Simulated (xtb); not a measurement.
# Geometry relaxation of C3H5BrF (part 1 of 4)

System: C3H5BrF, multiplicity 2, SMILES FCC[CH]Br.
Method: GFN2-xTB (xtb 6.7.1).

The geometry comes from this level: GFN2-xTB.

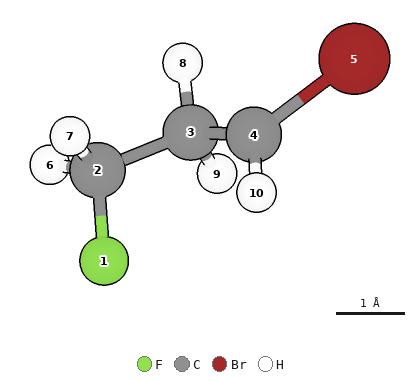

Figure 1. The input geometry (ball-and-stick view, seen at a tilt; atoms are numbered from 1 in the order of the input).

Input file (input.xyz)
```
10

F     -1.24700    -1.08701     1.09493
C      0.08600    -0.88869     0.83846
C      0.29868     0.46199     0.15736
C     -0.33035     0.48860    -1.18244
Br     0.24440     1.70832    -2.45679
H      0.60180    -0.92795     1.80333
H      0.41174    -1.71701     0.20113
H      1.37064     0.65792     0.08105
H     -0.13199     1.23867     0.80958
H     -1.30393     0.06517    -1.34661
```

Run on 1 thread of Intel Xeon @ 2.50GHz (Skylake/Cascade Lake), 128 GiB of memory available, shared host.

Launch command:
```bash
xtb input.xyz --ohess vtight -u 1 | tee xtb.out
```

The program's output
```
* xtb version 6.7.1
   ID    Z sym.   atoms
    1    9 F      1
    2    6 C      2-4
    3   35 Br     5
    4    1 H      6-10

           -------------------------------------------------
          |                Calculation Setup                |
           -------------------------------------------------

          program call               : xtb input.xyz --ohess vtight -u 1
          coordinate file            : input.xyz
          omp threads                :                     1

           -------------------------------------------------
          |                 G F N 2 - x T B                 |
           -------------------------------------------------

      * Hamiltonian:
        H0-scaling (s, p, d)           1.850000    2.230000    2.230000
        zeta-weighting                 0.500000
      * Dispersion:
        s8                             2.700000
        a1                             0.520000
        a2                             5.000000
        s9                             5.000000
      * Repulsion:
        kExp                           1.500000    1.000000
        rExp                           1.000000
      * Coulomb:
        alpha                          2.000000
        third order                    shell-resolved
        anisotropic                    true
        a3                             3.000000
        a5                             4.000000
        cn-shift                       1.200000
        cn-exp                         4.000000
        max-rad                        5.000000

          ...................................................
          :                      SETUP                      :
          :.................................................:
          :  # basis functions                  31          :
          :  # atomic orbitals                  30          :
          :  # shells                           16          :
          :  # electrons                        31          :
          :  max. iterations                   250          :
          :  Hamiltonian                  GFN2-xTB          :
          :  restarted?                      false          :
          :  GBSA solvation                  false          :
          :  PC potential                    false          :
          :  electronic temp.          300.0000000     K    :
          :  accuracy                    1.0000000          :
          :  -> integral cutoff          0.2500000E+02      :
          :  -> integral neglect         0.1000000E-07      :
          :  -> SCF convergence          0.1000000E-05 Eh   :
          :  -> wf. convergence          0.1000000E-03 e    :
          :  Broyden damping             0.4000000          :
          :  net charge                          0          :
          :  unpaired electrons                  1          :
          ...................................................

 iter      E             dE          RMSdq      gap      omega  full diag
   1    -17.8151856 -0.178152E+02  0.421E+00    3.72       0.0  T
   2    -17.8415143 -0.263287E-01  0.234E+00    4.04       1.0  T
   3    -17.8417352 -0.220901E-03  0.115E+00    3.70       1.0  T
   4    -17.8445012 -0.276605E-02  0.447E-01    3.87       1.0  T
   5    -17.8447066 -0.205368E-03  0.303E-01    3.81       1.0  T
   6    -17.8448373 -0.130692E-03  0.163E-01    3.83       1.0  T
   7    -17.8448814 -0.441684E-04  0.676E-02    3.80       1.0  T
   8    -17.8448918 -0.103418E-04  0.244E-02    3.79       1.3  T
   9    -17.8448923 -0.472673E-06  0.719E-03    3.79       4.4  T
  10    -17.8448923 -0.609285E-07  0.237E-03    3.79      13.3  T
  11    -17.8448923 -0.112854E-07  0.651E-04    3.79      48.6  T
  12    -17.8448923 -0.362196E-09  0.284E-04    3.79     111.3  T

   *** convergence criteria satisfied after 12 iterations ***

         #    Occupation            Energy/Eh            Energy/eV
      -------------------------------------------------------------
         1        2.0000           -0.8490739             -23.1045
       ...           ...                  ...                  ...
        10        2.0000           -0.5062201             -13.7749
        11        2.0000           -0.4917061             -13.3800
        12        2.0000           -0.4662831             -12.6882
        13        2.0000           -0.4629653             -12.5979
        14        2.0000           -0.4457141             -12.1285
        15        2.0000           -0.4226041             -11.4996
        16        1.0000           -0.3379261              -9.1954 (HOMO)
        17                         -0.1985814              -5.4037 (LUMO)
        18                          0.0177060               0.4818
        19                          0.0208834               0.5683
        20                          0.0234773               0.6388
        21                          0.0357431               0.9726
       ...                                ...                  ...
        30                          0.5183848              14.1060
      -------------------------------------------------------------
                  HL-Gap            0.1393447 Eh            3.7918 eV
             Fermi-level           -0.3242594 Eh           -8.8235 eV

 SCC (total)                   0 d,  0 h,  0 min,  0.015 sec
 SCC setup                      ...        0 min,  0.000 sec (  1.172%)
 Dispersion                     ...        0 min,  0.000 sec (  0.670%)
 classical contributions        ...        0 min,  0.000 sec (  0.331%)
 integral evaluation            ...        0 min,  0.002 sec ( 14.690%)
 iterations                     ...        0 min,  0.008 sec ( 50.649%)
 molecular gradient             ...        0 min,  0.005 sec ( 30.781%)
 printout                       ...        0 min,  0.000 sec (  1.522%)

         :::::::::::::::::::::::::::::::::::::::::::::::::::::
         ::                     SUMMARY                     ::
         :::::::::::::::::::::::::::::::::::::::::::::::::::::
         :: total energy             -17.712003005419 Eh    ::
         :: gradient norm              0.000910856109 Eh/a0 ::
         :: HOMO-LUMO gap              3.791761562140 eV    ::
         ::.................................................::
         :: SCC energy               -17.844890488569 Eh    ::
         :: -> isotropic ES            0.016677716784 Eh    ::
         :: -> anisotropic ES         -0.000057445529 Eh    ::
         :: -> anisotropic XC         -0.000971356575 Eh    ::
         :: -> dispersion             -0.005303472018 Eh    ::
         :: repulsion energy           0.132887483150 Eh    ::
         :: add. restraining           0.000000000000 Eh    ::
         :: total charge              -0.000000000000 e     ::
         :::::::::::::::::::::::::::::::::::::::::::::::::::::

      -----------------------------------------------------------
     |                   =====================                   |
     |                        A N C O P T                        |
     |                   =====================                   |
     |               Approximate Normal Coordinate               |
     |                Rational Function Optimizer                |
      -----------------------------------------------------------
      -----------------------------------------------------------
     |                   =====================                   |
     |                        A N C O P T                        |
     |                   =====================                   |
     |               Approximate Normal Coordinate               |
     |                Rational Function Optimizer                |
      -----------------------------------------------------------

          ...................................................
          :                      SETUP                      :
          :.................................................:
          :   optimization level         verytight          :
          :   max. optcycles                   200          :
          :   ANC micro-cycles                  20          :
          :   degrees of freedom                24          :
          :.................................................:
          :   RF solver                   davidson          :
          :   write xtbopt.log                true          :
          :   linear?                        false          :
          :   energy convergence         0.1000000E-06 Eh   :
          :   grad. convergence          0.2000000E-03 Eh/α :
          :   maxmium RF displ.          1.0000000          :
          :   Hlow (freq-cutoff)         0.1000000E-01      :
          :   Hmax (freq-cutoff)         5.0000000          :
          :   S6 in model hess.         20.0000000          :
          ...................................................

generating ANC from exact Hessian ...
Using Lindh-Hessian (1995)
 Shifting diagonal of input Hessian by    5.1235834561928701E-003
 Lowest  eigenvalues of input Hessian
    0.000000    0.000000    0.000000    0.000000    0.000000    0.000000
    0.010000    0.015104    0.016432    0.037865    0.039189    0.048883
    0.060419    0.073412    0.085705    0.097230    0.124779    0.146761
 Highest eigenvalues
    1.010994    1.085751    1.131382    1.203399    1.337682    1.474530

........................................................................
.............................. CYCLE    1 ..............................
........................................................................

 iter      E             dE          RMSdq      gap      omega  full diag
   1    -17.8448923 -0.178449E+02  0.156E-04    3.79       0.0  T
   2    -17.8448923 -0.483595E-10  0.981E-05    3.79     322.3  T
   3    -17.8448923 -0.181828E-10  0.717E-05    3.79     441.0  T
     SCC iter.                  ...        0 min,  0.002 sec
     gradient                   ...        0 min,  0.005 sec
 * total energy  :   -17.7120030 Eh     change       -0.8630607E-10 Eh
   gradient norm :     0.0009106 Eh/α   predicted     0.0000000E+00 (-100.00%)
   displ. norm   :     0.0094506 α      lambda       -0.1955685E-05
   maximum displ.:     0.0063601 α      in ANC's #1, #5, #4, ...

........................................................................
.............................. CYCLE    2 ..............................
........................................................................

 iter      E             dE          RMSdq      gap      omega  full diag
   1    -17.8448399 -0.178448E+02  0.108E-02    3.79       0.0  T
   2    -17.8448400 -0.131205E-07  0.623E-03    3.79       5.1  T
   3    -17.8448400 -0.147071E-08  0.814E-04    3.79      38.9  T
   4    -17.8448400 -0.793783E-09  0.367E-04    3.80      86.1  T
     SCC iter.                  ...        0 min,  0.003 sec
     gradient                   ...        0 min,  0.004 sec
 * total energy  :   -17.7120049 Eh     change       -0.1922541E-05 Eh
   gradient norm :     0.0002631 Eh/α   predicted    -0.9773491E-06 ( -49.16%)
   displ. norm   :     0.0141488 α      lambda       -0.1077236E-05
   maximum displ.:     0.0111146 α      in ANC's #1, #5, #4, ...

........................................................................
.............................. CYCLE    3 ..............................
........................................................................

 iter      E             dE          RMSdq      gap      omega  full diag
   1    -17.8448128 -0.178448E+02  0.131E-02    3.80       0.0  T
   2    -17.8448128 -0.104709E-07  0.755E-03    3.80       4.2  T
   3    -17.8448128 -0.294649E-08  0.861E-04    3.80      36.7  T
   4    -17.8448128 -0.322476E-09  0.338E-04    3.80      93.4  T
     SCC iter.                  ...        0 min,  0.003 sec
     gradient                   ...        0 min,  0.004 sec
 * total energy  :   -17.7120060 Eh     change       -0.1065842E-05 Eh
   gradient norm :     0.0003270 Eh/α   predicted    -0.5372298E-06 ( -49.60%)
   displ. norm   :     0.0141859 α      lambda       -0.5864779E-06
   maximum displ.:     0.0119499 α      in ANC's #1, #3, #4, ...

........................................................................
.............................. CYCLE    4 ..............................
........................................................................

 iter      E             dE          RMSdq      gap      omega  full diag
   1    -17.8448034 -0.178448E+02  0.119E-02    3.80       0.0  T
   2    -17.8448034 -0.782556E-08  0.680E-03    3.80       4.6  T
   3    -17.8448034  0.132996E-09  0.132E-03    3.80      24.0  T
   4    -17.8448034 -0.388936E-08  0.846E-04    3.80      37.4  T
   5    -17.8448034 -0.882501E-09  0.443E-04    3.80      71.4  T
     SCC iter.                  ...        0 min,  0.003 sec
     gradient                   ...        0 min,  0.004 sec
 * total energy  :   -17.7120067 Eh     change       -0.7151736E-06 Eh
   gradient norm :     0.0003071 Eh/α   predicted    -0.2934535E-06 ( -58.97%)
   displ. norm   :     0.0151750 α      lambda       -0.5585812E-06
   maximum displ.:     0.0129803 α      in ANC's #1, #3, #2, ...

........................................................................
.............................. CYCLE    5 ..............................
........................................................................

 iter      E             dE          RMSdq      gap      omega  full diag
   1    -17.8448142 -0.178448E+02  0.123E-02    3.80       0.0  T
   2    -17.8448142 -0.904096E-08  0.684E-03    3.80       4.6  T
   3    -17.8448142 -0.182689E-08  0.147E-03    3.80      21.5  T
   4    -17.8448143 -0.282967E-08  0.101E-03    3.80      31.3  T
   5    -17.8448143 -0.133876E-08  0.505E-04    3.80      62.7  T
   6    -17.8448143 -0.217618E-09  0.330E-04    3.80      96.0  T
     SCC iter.                  ...        0 min,  0.004 sec
     gradient                   ...        0 min,  0.005 sec
 * total energy  :   -17.7120074 Eh     change       -0.7067785E-06 Eh
   gradient norm :     0.0001893 Eh/α   predicted    -0.2782578E-06 ( -60.63%)
   displ. norm   :     0.0127127 α      lambda       -0.3878228E-06
   maximum displ.:     0.0114034 α      in ANC's #1, #3, #2, ...

........................................................................
.............................. CYCLE    6 ..............................
........................................................................

 iter      E             dE          RMSdq      gap      omega  full diag
   1    -17.8448324 -0.178448E+02  0.106E-02    3.80       0.0  T
   2    -17.8448324 -0.822210E-08  0.579E-03    3.80       5.5  T
   3    -17.8448324 -0.680476E-09  0.139E-03    3.80      22.8  T
   4    -17.8448324 -0.359973E-08  0.945E-04    3.80      33.5  T
   5    -17.8448324 -0.968768E-09  0.457E-04    3.80      69.2  T
     SCC iter.                  ...        0 min,  0.003 sec
     gradient                   ...        0 min,  0.005 sec
 * total energy  :   -17.7120079 Eh     change       -0.4935448E-06 Eh
   gradient norm :     0.0000980 Eh/α   predicted    -0.1948338E-06 ( -60.52%)
   displ. norm   :     0.0083964 α      lambda       -0.2002504E-06
   maximum displ.:     0.0080056 α      in ANC's #1, #2, #3, ...

........................................................................
.............................. CYCLE    7 ..............................
........................................................................
```

Run time: the xtb run behind this (10 atoms in its input) took 0.91 s on one thread of Intel Xeon Platinum 8259CL (Skylake/Cascade Lake). The machine was shared with other jobs.
